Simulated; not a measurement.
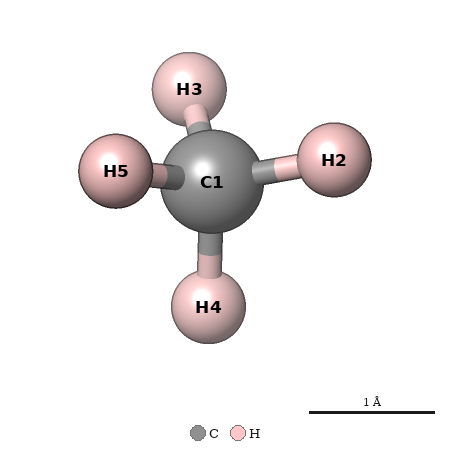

Orthographic view. Atoms fade into the background with distance from the viewer. The computed structure is the end point of a PBE0-D4/def2-TZVP optimisation.

Give the geometry as a Z-matrix, atoms in numerical order, with these reference atoms: 2 to 1; 3 to 1, 2; 4 to 1, 3, 2; 5 to 1, 4, 3.

```
C  
H    1   1.090
H    1   1.090   2   109.5
H    1   1.090   3   109.5   2  -120.0
H    1   1.090   4   109.5   3   120.0
```

The PBE0-D4/def2-TZVP relaxation behind this (5 atoms in its input) needed 1.1 s (wall time) on 4 threads (processor not recorded). The program was a development build.
